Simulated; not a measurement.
# Molecular dynamics of CH$_{8}$OSi$_{2}$ (part 1 of 5)

- system: CH$_{8}$OSi$_{2}$
- method: RKS CAM-B3LYP-D4/STO-3G

It belongs to a series of runs on one base structure; here: dynamics from the start. Figures and captions count atoms from 1; the log counts them from 0 in places.

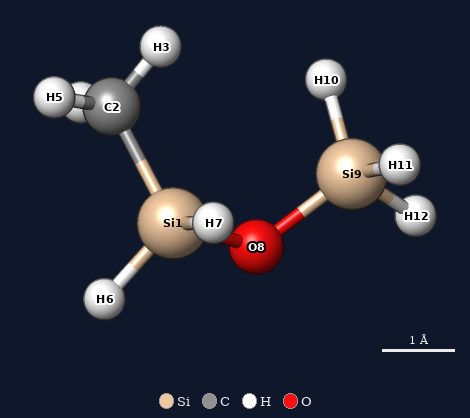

Figure 1. The starting structure (ball-and-stick view, seen at a tilt; atoms are numbered from 1 in the order of the input). Bond lengths as drawn: C–H 1.09 Å, C–Si 1.87 Å, H–Si 1.44 to 1.45 Å and O–Si 1.69 Å.

### Input
```yaml
crystal:
  periodic: [false, false, false]
  atoms:
    - { symbol: Si, position_ang: [-0.049029, -0.122949, 0.108804] }
    - { symbol: C, position_ang: [0.150926, 0.156761, 1.947633] }
    - { symbol: H, position_ang: [-0.763003, -0.079174, 2.500055] }
    - { symbol: H, position_ang: [0.957303, -0.45504, 2.361593] }
    - { symbol: H, position_ang: [0.3947, 1.204329, 2.146348] }
    - { symbol: H, position_ang: [1.156054, 0.273196, -0.57259] }
    - { symbol: H, position_ang: [-1.145399, 0.695997, -0.358151] }
    - { symbol: O, position_ang: [-0.293903, -1.744904, -0.280486] }
    - { symbol: Si, position_ang: [-1.686629, -2.508805, 0.289244] }
    - { symbol: H, position_ang: [-1.682528, -2.643558, 1.727829] }
    - { symbol: H, position_ang: [-2.885964, -1.791287, -0.080074] }
    - { symbol: H, position_ang: [-1.713929, -3.819865, -0.303905] }
basis:
  gaussian: { orbitals: STO-3G }
hamiltonian:
  xc: cam_b3lyp
  dispersion: d4
md:
  timestep: 0.5
  n_steps: 250
  ensemble: nvt_langevin
  temperature: 500.0
  initial_velocities: maxwell_boltzmann
  seed: 584865
  friction: 0.005
  temperature_schedule:
    - { n_steps: 62, end_temperature: 500.0 }
    - { n_steps: 188, end_temperature: 1000.0 }
```

Hardware: 1 thread of Arm Neoverse V2, 24 GiB of memory available, shared host.

Launched with:
```bash
dft run input.yaml --threads 1 --pin off --max-ram 2048MiB --backend cpu --events-out ev --progress --plain --runs-dir out
```

### The program's output
```
Engine: dft, aarch64-unknown-linux-gnu
Functional definition: CAM-B3LYP
  parameter alpha = 0.19
  parameter beta = 0.46
  parameter omega = 0.33/bohr
  parameter ac = 0.81
  exchange = (1 - alpha - beta)*b88_x + beta*b88_x_sr(omega) + alpha*exact_x + beta*exact_x_lr(omega)
  correlation = (1 - ac)*vwn5_c + ac*lyp_c
490 factors; integrals over basis functions are off by at most 1.1e-5 eV
215 factors; integrals over basis functions are off by at most 5.5e-7 eV
mean field evaluation 1: about -18741.8715 eV, gradient 2.7e1 eV
mean field evaluation 2: about -18742.5392 eV, gradient 2.6e1 eV
mean field evaluation 4: about -18744.3494 eV, gradient 5.1e-1 eV
mean field evaluation 8: about -18744.3047 eV, gradient 2.5e-3 eV
mean field -18744.30471914 eV, -688.8404930824 hartree, gradient 6.5e-5 eV, S^2 0.000000; 0 other end points of the search recorded, 0 dependent functions left out
the calculation of the forces begins
reference -18744.30481484 eV, -688.8404965993 hartree; 25, 25 occupied and 11, 11 virtual orbitals, 490 factors
md step     0: t =     0.00 fs  T =   458.3 K (target 500.0 K)  F+E_penalty+E_count = -18744.52123787 eV  E_kin = 0.710930 eV  (20 SCF iters)
these checks for a lower state are left out or cut short: starts, cluster_reference, orbital_swaps, neighbouring_geometries, increment
490 factors; integrals over basis functions are off by at most 1.1e-5 eV
215 factors; integrals over basis functions are off by at most 5.4e-7 eV
mean field evaluation 16: about -18744.2858 eV, gradient 3.6e-5 eV
mean field -18744.28576248 eV, -688.8397964380 hartree, gradient 1.6e-5 eV, S^2 0.000000; 0 other end points of the search recorded, 0 dependent functions left out
the calculation of the forces begins
reference -18744.28585821 eV, -688.8397999559 hartree; 25, 25 occupied and 11, 11 virtual orbitals, 490 factors
md step     1: t =     0.50 fs  T =   450.5 K (target 500.0 K)  F+E_penalty+E_count = -18744.50213368 eV  E_kin = 0.698805 eV  (26 SCF iters, 3 dispersion substeps)
[... from here on the SCF iterations and repeated set-up lines of each step are left out, up to the last step ...]
md step     2: t =     1.00 fs  T =   414.0 K (target 500.0 K)  F+E_penalty+E_count = -18744.44772052 eV  E_kin = 0.642197 eV  (26 SCF iters, 3 dispersion substeps)
md step     3: t =     1.50 fs  T =   357.1 K (target 500.0 K)  F+E_penalty+E_count = -18744.37590710 eV  E_kin = 0.553902 eV  (26 SCF iters, 3 dispersion substeps)
md step     4: t =     2.00 fs  T =   308.4 K (target 500.0 K)  F+E_penalty+E_count = -18744.30966466 eV  E_kin = 0.478309 eV  (26 SCF iters, 3 dispersion substeps)
md step     5: t =     2.50 fs  T =   262.6 K (target 500.0 K)  F+E_penalty+E_count = -18744.26410274 eV  E_kin = 0.407383 eV  (21 SCF iters, 3 dispersion substeps)
md step     6: t =     3.00 fs  T =   252.2 K (target 500.0 K)  F+E_penalty+E_count = -18744.24923933 eV  E_kin = 0.391136 eV  (20 SCF iters, 3 dispersion substeps)
md step     7: t =     3.50 fs  T =   250.9 K (target 500.0 K)  F+E_penalty+E_count = -18744.26148058 eV  E_kin = 0.389101 eV  (26 SCF iters, 3 dispersion substeps)
md step     8: t =     4.00 fs  T =   261.5 K (target 500.0 K)  F+E_penalty+E_count = -18744.28221678 eV  E_kin = 0.405689 eV  (26 SCF iters, 3 dispersion substeps)
md step     9: t =     4.50 fs  T =   259.6 K (target 500.0 K)  F+E_penalty+E_count = -18744.29593492 eV  E_kin = 0.402595 eV  (26 SCF iters, 3 dispersion substeps)
md step    10: t =     5.00 fs  T =   258.3 K (target 500.0 K)  F+E_penalty+E_count = -18744.29749955 eV  E_kin = 0.400703 eV  (26 SCF iters, 3 dispersion substeps)
md step    11: t =     5.50 fs  T =   263.9 K (target 500.0 K)  F+E_penalty+E_count = -18744.28599106 eV  E_kin = 0.409300 eV  (26 SCF iters, 3 dispersion substeps)
md step    12: t =     6.00 fs  T =   254.3 K (target 500.0 K)  F+E_penalty+E_count = -18744.26207684 eV  E_kin = 0.394509 eV  (26 SCF iters, 3 dispersion substeps)
md step    13: t =     6.50 fs  T =   224.7 K (target 500.0 K)  F+E_penalty+E_count = -18744.23235367 eV  E_kin = 0.348480 eV  (26 SCF iters, 3 dispersion substeps)
md step    14: t =     7.00 fs  T =   209.0 K (target 500.0 K)  F+E_penalty+E_count = -18744.20675577 eV  E_kin = 0.324228 eV  (26 SCF iters, 3 dispersion substeps)
md step    15: t =     7.50 fs  T =   191.1 K (target 500.0 K)  F+E_penalty+E_count = -18744.19082674 eV  E_kin = 0.296402 eV  (20 SCF iters, 3 dispersion substeps)
md step    16: t =     8.00 fs  T =   194.8 K (target 500.0 K)  F+E_penalty+E_count = -18744.18507389 eV  E_kin = 0.302119 eV  (22 SCF iters, 3 dispersion substeps)
md step    17: t =     8.50 fs  T =   195.6 K (target 500.0 K)  F+E_penalty+E_count = -18744.18662612 eV  E_kin = 0.303416 eV  (21 SCF iters, 3 dispersion substeps)
md step    18: t =     9.00 fs  T =   185.5 K (target 500.0 K)  F+E_penalty+E_count = -18744.19141190 eV  E_kin = 0.287791 eV  (25 SCF iters, 3 dispersion substeps)
md step    19: t =     9.50 fs  T =   178.0 K (target 500.0 K)  F+E_penalty+E_count = -18744.19689793 eV  E_kin = 0.276055 eV  (26 SCF iters, 3 dispersion substeps)
md step    20: t =    10.00 fs  T =   173.3 K (target 500.0 K)  F+E_penalty+E_count = -18744.20158330 eV  E_kin = 0.268872 eV  (26 SCF iters, 3 dispersion substeps)
md step    21: t =    10.50 fs  T =   184.9 K (target 500.0 K)  F+E_penalty+E_count = -18744.20807931 eV  E_kin = 0.286747 eV  (26 SCF iters, 3 dispersion substeps)
md step    22: t =    11.00 fs  T =   194.0 K (target 500.0 K)  F+E_penalty+E_count = -18744.21986860 eV  E_kin = 0.300851 eV  (26 SCF iters, 3 dispersion substeps)
md step    23: t =    11.50 fs  T =   202.3 K (target 500.0 K)  F+E_penalty+E_count = -18744.23751561 eV  E_kin = 0.313796 eV  (26 SCF iters, 3 dispersion substeps)
md step    24: t =    12.00 fs  T =   215.2 K (target 500.0 K)  F+E_penalty+E_count = -18744.25718573 eV  E_kin = 0.333756 eV  (26 SCF iters, 3 dispersion substeps)
md step    25: t =    12.50 fs  T =   213.1 K (target 500.0 K)  F+E_penalty+E_count = -18744.27103726 eV  E_kin = 0.330565 eV  (25 SCF iters, 3 dispersion substeps)
md step    26: t =    13.00 fs  T =   215.4 K (target 500.0 K)  F+E_penalty+E_count = -18744.27704950 eV  E_kin = 0.334168 eV  (26 SCF iters, 3 dispersion substeps)
md step    27: t =    13.50 fs  T =   214.2 K (target 500.0 K)  F+E_penalty+E_count = -18744.27314223 eV  E_kin = 0.332311 eV  (25 SCF iters, 3 dispersion substeps)
md step    28: t =    14.00 fs  T =   200.6 K (target 500.0 K)  F+E_penalty+E_count = -18744.25996535 eV  E_kin = 0.311145 eV  (25 SCF iters, 3 dispersion substeps)
md step    29: t =    14.50 fs  T =   193.9 K (target 500.0 K)  F+E_penalty+E_count = -18744.24266950 eV  E_kin = 0.300742 eV  (25 SCF iters, 3 dispersion substeps)
md step    30: t =    15.00 fs  T =   193.4 K (target 500.0 K)  F+E_penalty+E_count = -18744.23038241 eV  E_kin = 0.300017 eV  (25 SCF iters, 3 dispersion substeps)
md step    31: t =    15.50 fs  T =   195.1 K (target 500.0 K)  F+E_penalty+E_count = -18744.22957478 eV  E_kin = 0.302700 eV  (26 SCF iters, 3 dispersion substeps)
md step    32: t =    16.00 fs  T =   215.6 K (target 500.0 K)  F+E_penalty+E_count = -18744.24215291 eV  E_kin = 0.334356 eV  (26 SCF iters, 3 dispersion substeps)
md step    33: t =    16.50 fs  T =   231.4 K (target 500.0 K)  F+E_penalty+E_count = -18744.26577365 eV  E_kin = 0.358957 eV  (26 SCF iters, 3 dispersion substeps)
md step    34: t =    17.00 fs  T =   246.8 K (target 500.0 K)  F+E_penalty+E_count = -18744.29398190 eV  E_kin = 0.382874 eV  (22 SCF iters, 3 dispersion substeps)
md step    35: t =    17.50 fs  T =   268.1 K (target 500.0 K)  F+E_penalty+E_count = -18744.32112925 eV  E_kin = 0.415817 eV  (25 SCF iters, 3 dispersion substeps)
md step    36: t =    18.00 fs  T =   277.6 K (target 500.0 K)  F+E_penalty+E_count = -18744.34046456 eV  E_kin = 0.430630 eV  (26 SCF iters, 3 dispersion substeps)
md step    37: t =    18.50 fs  T =   288.4 K (target 500.0 K)  F+E_penalty+E_count = -18744.34651215 eV  E_kin = 0.447403 eV  (26 SCF iters, 3 dispersion substeps)
md step    38: t =    19.00 fs  T =   281.0 K (target 500.0 K)  F+E_penalty+E_count = -18744.33733539 eV  E_kin = 0.435926 eV  (26 SCF iters, 3 dispersion substeps)
md step    39: t =    19.50 fs  T =   260.7 K (target 500.0 K)  F+E_penalty+E_count = -18744.31272377 eV  E_kin = 0.404411 eV  (26 SCF iters, 3 dispersion substeps)
md step    40: t =    20.00 fs  T =   253.5 K (target 500.0 K)  F+E_penalty+E_count = -18744.27717256 eV  E_kin = 0.393240 eV  (26 SCF iters, 3 dispersion substeps)
md step    41: t =    20.50 fs  T =   229.0 K (target 500.0 K)  F+E_penalty+E_count = -18744.24015623 eV  E_kin = 0.355212 eV  (26 SCF iters, 3 dispersion substeps)
md step    42: t =    21.00 fs  T =   227.1 K (target 500.0 K)  F+E_penalty+E_count = -18744.20808626 eV  E_kin = 0.352213 eV  (26 SCF iters, 3 dispersion substeps)
md step    43: t =    21.50 fs  T =   203.7 K (target 500.0 K)  F+E_penalty+E_count = -18744.18671848 eV  E_kin = 0.315934 eV  (26 SCF iters, 3 dispersion substeps)
md step    44: t =    22.00 fs  T =   199.4 K (target 500.0 K)  F+E_penalty+E_count = -18744.18264451 eV  E_kin = 0.309311 eV  (21 SCF iters, 3 dispersion substeps)
md step    45: t =    22.50 fs  T =   212.6 K (target 500.0 K)  F+E_penalty+E_count = -18744.19647734 eV  E_kin = 0.329730 eV  (21 SCF iters, 3 dispersion substeps)
md step    46: t =    23.00 fs  T =   225.1 K (target 500.0 K)  F+E_penalty+E_count = -18744.22056340 eV  E_kin = 0.349170 eV  (26 SCF iters, 3 dispersion substeps)
md step    47: t =    23.50 fs  T =   236.2 K (target 500.0 K)  F+E_penalty+E_count = -18744.24554546 eV  E_kin = 0.366440 eV  (26 SCF iters, 3 dispersion substeps)
md step    48: t =    24.00 fs  T =   247.1 K (target 500.0 K)  F+E_penalty+E_count = -18744.26372552 eV  E_kin = 0.383328 eV  (25 SCF iters, 3 dispersion substeps)
md step    49: t =    24.50 fs  T =   252.6 K (target 500.0 K)  F+E_penalty+E_count = -18744.26754633 eV  E_kin = 0.391888 eV  (26 SCF iters, 3 dispersion substeps)
md step    50: t =    25.00 fs  T =   243.6 K (target 500.0 K)  F+E_penalty+E_count = -18744.25536836 eV  E_kin = 0.377808 eV  (26 SCF iters, 3 dispersion substeps)
md step    51: t =    25.50 fs  T =   235.1 K (target 500.0 K)  F+E_penalty+E_count = -18744.23544136 eV  E_kin = 0.364735 eV  (26 SCF iters, 3 dispersion substeps)
md step    52: t =    26.00 fs  T =   225.1 K (target 500.0 K)  F+E_penalty+E_count = -18744.21592285 eV  E_kin = 0.349110 eV  (22 SCF iters, 3 dispersion substeps)
md step    53: t =    26.50 fs  T =   227.7 K (target 500.0 K)  F+E_penalty+E_count = -18744.20406489 eV  E_kin = 0.353150 eV  (26 SCF iters, 3 dispersion substeps)
md step    54: t =    27.00 fs  T =   225.6 K (target 500.0 K)  F+E_penalty+E_count = -18744.20414786 eV  E_kin = 0.349878 eV  (26 SCF iters, 3 dispersion substeps)
md step    55: t =    27.50 fs  T =   238.9 K (target 500.0 K)  F+E_penalty+E_count = -18744.21654321 eV  E_kin = 0.370498 eV  (25 SCF iters, 3 dispersion substeps)
md step    56: t =    28.00 fs  T =   262.8 K (target 500.0 K)  F+E_penalty+E_count = -18744.23942712 eV  E_kin = 0.407560 eV  (26 SCF iters, 3 dispersion substeps)
md step    57: t =    28.50 fs  T =   273.8 K (target 500.0 K)  F+E_penalty+E_count = -18744.26655090 eV  E_kin = 0.424748 eV  (26 SCF iters, 3 dispersion substeps)
md step    58: t =    29.00 fs  T =   283.0 K (target 500.0 K)  F+E_penalty+E_count = -18744.29309419 eV  E_kin = 0.438981 eV  (26 SCF iters, 3 dispersion substeps)
md step    59: t =    29.50 fs  T =   291.9 K (target 500.0 K)  F+E_penalty+E_count = -18744.31452673 eV  E_kin = 0.452835 eV  (26 SCF iters, 3 dispersion substeps)
md step    60: t =    30.00 fs  T =   294.2 K (target 500.0 K)  F+E_penalty+E_count = -18744.32830957 eV  E_kin = 0.456335 eV  (26 SCF iters, 3 dispersion substeps)
md step    61: t =    30.50 fs  T =   311.4 K (target 500.0 K)  F+E_penalty+E_count = -18744.33439218 eV  E_kin = 0.483024 eV  (26 SCF iters, 3 dispersion substeps)
md step    62: t =    31.00 fs  T =   313.5 K (target 500.0 K)  F+E_penalty+E_count = -18744.32882983 eV  E_kin = 0.486255 eV  (26 SCF iters, 3 dispersion substeps)
md step    63: t =    31.50 fs  T =   306.1 K (target 501.3 K)  F+E_penalty+E_count = -18744.31151043 eV  E_kin = 0.474794 eV  (26 SCF iters, 3 dispersion substeps)
md step    64: t =    32.00 fs  T =   287.2 K (target 504.0 K)  F+E_penalty+E_count = -18744.28603596 eV  E_kin = 0.445431 eV  (26 SCF iters, 3 dispersion substeps)
md step    65: t =    32.50 fs  T =   270.2 K (target 506.6 K)  F+E_penalty+E_count = -18744.25819849 eV  E_kin = 0.419140 eV  (26 SCF iters, 3 dispersion substeps)
md step    66: t =    33.00 fs  T =   247.4 K (target 509.3 K)  F+E_penalty+E_count = -18744.23101435 eV  E_kin = 0.383755 eV  (26 SCF iters, 3 dispersion substeps)
md step    67: t =    33.50 fs  T =   242.3 K (target 512.0 K)  F+E_penalty+E_count = -18744.20735763 eV  E_kin = 0.375797 eV  (26 SCF iters, 3 dispersion substeps)
md step    68: t =    34.00 fs  T =   244.0 K (target 514.6 K)  F+E_penalty+E_count = -18744.18959215 eV  E_kin = 0.378543 eV  (26 SCF iters, 3 dispersion substeps)
md step    69: t =    34.50 fs  T =   227.4 K (target 517.3 K)  F+E_penalty+E_count = -18744.17891634 eV  E_kin = 0.352773 eV  (21 SCF iters, 3 dispersion substeps)
md step    70: t =    35.00 fs  T =   221.1 K (target 519.9 K)  F+E_penalty+E_count = -18744.17695903 eV  E_kin = 0.342940 eV  (26 SCF iters, 3 dispersion substeps)
md step    71: t =    35.50 fs  T =   221.2 K (target 522.6 K)  F+E_penalty+E_count = -18744.18406093 eV  E_kin = 0.343156 eV  (26 SCF iters, 3 dispersion substeps)
md step    72: t =    36.00 fs  T =   230.7 K (target 525.3 K)  F+E_penalty+E_count = -18744.19568871 eV  E_kin = 0.357915 eV  (26 SCF iters, 3 dispersion substeps)
md step    73: t =    36.50 fs  T =   238.6 K (target 527.9 K)  F+E_penalty+E_count = -18744.20946810 eV  E_kin = 0.370138 eV  (26 SCF iters, 3 dispersion substeps)
md step    74: t =    37.00 fs  T =   242.6 K (target 530.6 K)  F+E_penalty+E_count = -18744.22206732 eV  E_kin = 0.376335 eV  (26 SCF iters, 3 dispersion substeps)
md step    75: t =    37.50 fs  T =   255.3 K (target 533.2 K)  F+E_penalty+E_count = -18744.22889281 eV  E_kin = 0.396046 eV  (25 SCF iters, 3 dispersion substeps)
md step    76: t =    38.00 fs  T =   265.6 K (target 535.9 K)  F+E_penalty+E_count = -18744.22793032 eV  E_kin = 0.411950 eV  (26 SCF iters, 3 dispersion substeps)
md step    77: t =    38.50 fs  T =   245.9 K (target 538.6 K)  F+E_penalty+E_count = -18744.21896510 eV  E_kin = 0.381418 eV  (26 SCF iters, 3 dispersion substeps)
md step    78: t =    39.00 fs  T =   248.1 K (target 541.2 K)  F+E_penalty+E_count = -18744.20727938 eV  E_kin = 0.384860 eV  (26 SCF iters, 3 dispersion substeps)
md step    79: t =    39.50 fs  T =   262.6 K (target 543.9 K)  F+E_penalty+E_count = -18744.19887815 eV  E_kin = 0.407365 eV  (27 SCF iters, 3 dispersion substeps)
md step    80: t =    40.00 fs  T =   270.2 K (target 546.5 K)  F+E_penalty+E_count = -18744.19513148 eV  E_kin = 0.419044 eV  (26 SCF iters, 3 dispersion substeps)
md step    81: t =    40.50 fs  T =   286.7 K (target 549.2 K)  F+E_penalty+E_count = -18744.19419316 eV  E_kin = 0.444707 eV  (26 SCF iters, 3 dispersion substeps)
md step    82: t =    41.00 fs  T =   285.1 K (target 551.9 K)  F+E_penalty+E_count = -18744.19642451 eV  E_kin = 0.442168 eV  (26 SCF iters, 3 dispersion substeps)
md step    83: t =    41.50 fs  T =   291.8 K (target 554.5 K)  F+E_penalty+E_count = -18744.20000608 eV  E_kin = 0.452608 eV  (26 SCF iters, 3 dispersion substeps)
md step    84: t =    42.00 fs  T =   309.6 K (target 557.2 K)  F+E_penalty+E_count = -18744.20370724 eV  E_kin = 0.480191 eV  (26 SCF iters, 3 dispersion substeps)
md step    85: t =    42.50 fs  T =   316.6 K (target 559.8 K)  F+E_penalty+E_count = -18744.20877804 eV  E_kin = 0.491093 eV  (26 SCF iters, 3 dispersion substeps)
md step    86: t =    43.00 fs  T =   316.0 K (target 562.5 K)  F+E_penalty+E_count = -18744.21265629 eV  E_kin = 0.490113 eV  (21 SCF iters, 3 dispersion substeps)
md step    87: t =    43.50 fs  T =   312.1 K (target 565.2 K)  F+E_penalty+E_count = -18744.21430802 eV  E_kin = 0.484029 eV  (26 SCF iters, 3 dispersion substeps)
md step    88: t =    44.00 fs  T =   309.0 K (target 567.8 K)  F+E_penalty+E_count = -18744.21450954 eV  E_kin = 0.479281 eV  (25 SCF iters, 3 dispersion substeps)
md step    89: t =    44.50 fs  T =   308.8 K (target 570.5 K)  F+E_penalty+E_count = -18744.21189369 eV  E_kin = 0.479046 eV  (25 SCF iters, 3 dispersion substeps)
md step    90: t =    45.00 fs  T =   299.3 K (target 573.1 K)  F+E_penalty+E_count = -18744.20650819 eV  E_kin = 0.464236 eV  (25 SCF iters, 3 dispersion substeps)
md step    91: t =    45.50 fs  T =   306.2 K (target 575.8 K)  F+E_penalty+E_count = -18744.20368204 eV  E_kin = 0.474909 eV  (25 SCF iters, 3 dispersion substeps)
md step    92: t =    46.00 fs  T =   288.1 K (target 578.5 K)  F+E_penalty+E_count = -18744.20419326 eV  E_kin = 0.446876 eV  (25 SCF iters, 3 dispersion substeps)
md step    93: t =    46.50 fs  T =   284.0 K (target 581.1 K)  F+E_penalty+E_count = -18744.20901248 eV  E_kin = 0.440578 eV  (26 SCF iters, 3 dispersion substeps)
md step    94: t =    47.00 fs  T =   313.6 K (target 583.8 K)  F+E_penalty+E_count = -18744.21900048 eV  E_kin = 0.486383 eV  (26 SCF iters, 3 dispersion substeps)
md step    95: t =    47.50 fs  T =   322.2 K (target 586.4 K)  F+E_penalty+E_count = -18744.22935919 eV  E_kin = 0.499763 eV  (26 SCF iters, 3 dispersion substeps)
md step    96: t =    48.00 fs  T =   349.0 K (target 589.1 K)  F+E_penalty+E_count = -18744.23621156 eV  E_kin = 0.541386 eV  (25 SCF iters, 3 dispersion substeps)
md step    97: t =    48.50 fs  T =   362.2 K (target 591.8 K)  F+E_penalty+E_count = -18744.23570978 eV  E_kin = 0.561821 eV  (26 SCF iters, 3 dispersion substeps)
md step    98: t =    49.00 fs  T =   364.3 K (target 594.4 K)  F+E_penalty+E_count = -18744.22566901 eV  E_kin = 0.565006 eV  (26 SCF iters, 3 dispersion substeps)
md step    99: t =    49.50 fs  T =   353.6 K (target 597.1 K)  F+E_penalty+E_count = -18744.20780703 eV  E_kin = 0.548491 eV  (26 SCF iters, 3 dispersion substeps)
md step   100: t =    50.00 fs  T =   345.3 K (target 599.7 K)  F+E_penalty+E_count = -18744.18497192 eV  E_kin = 0.535566 eV  (26 SCF iters, 3 dispersion substeps)
md step   101: t =    50.50 fs  T =   317.1 K (target 602.4 K)  F+E_penalty+E_count = -18744.15750052 eV  E_kin = 0.491866 eV  (26 SCF iters, 3 dispersion substeps)
md step   102: t =    51.00 fs  T =   316.2 K (target 605.1 K)  F+E_penalty+E_count = -18744.12578295 eV  E_kin = 0.490464 eV  (26 SCF iters, 3 dispersion substeps)
md step   103: t =    51.50 fs  T =   309.9 K (target 607.7 K)  F+E_penalty+E_count = -18744.09337000 eV  E_kin = 0.480686 eV  (22 SCF iters, 3 dispersion substeps)
md step   104: t =    52.00 fs  T =   297.3 K (target 610.4 K)  F+E_penalty+E_count = -18744.06624958 eV  E_kin = 0.461083 eV  (26 SCF iters, 3 dispersion substeps)
md step   105: t =    52.50 fs  T =   290.8 K (target 613.0 K)  F+E_penalty+E_count = -18744.04790506 eV  E_kin = 0.451000 eV  (26 SCF iters, 3 dispersion substeps)
md step   106: t =    53.00 fs  T =   281.3 K (target 615.7 K)  F+E_penalty+E_count = -18744.03861465 eV  E_kin = 0.436319 eV  (26 SCF iters, 3 dispersion substeps)
md step   107: t =    53.50 fs  T =   289.7 K (target 618.4 K)  F+E_penalty+E_count = -18744.04062098 eV  E_kin = 0.449416 eV  (26 SCF iters, 3 dispersion substeps)
md step   108: t =    54.00 fs  T =   313.3 K (target 621.0 K)  F+E_penalty+E_count = -18744.05507800 eV  E_kin = 0.486038 eV  (26 SCF iters, 3 dispersion substeps)
md step   109: t =    54.50 fs  T =   339.7 K (target 623.7 K)  F+E_penalty+E_count = -18744.08057753 eV  E_kin = 0.526846 eV  (26 SCF iters, 3 dispersion substeps)
md step   110: t =    55.00 fs  T =   359.6 K (target 626.3 K)  F+E_penalty+E_count = -18744.11479294 eV  E_kin = 0.557857 eV  (26 SCF iters, 3 dispersion substeps)
```

Run time: the CAM-B3LYP-D4/STO-3G dynamics run behind this (12 atoms in its input) took 8.3 min (wall time) on one thread of Arm Neoverse V2. The machine was shared, so the time is rough. The program was a development build.
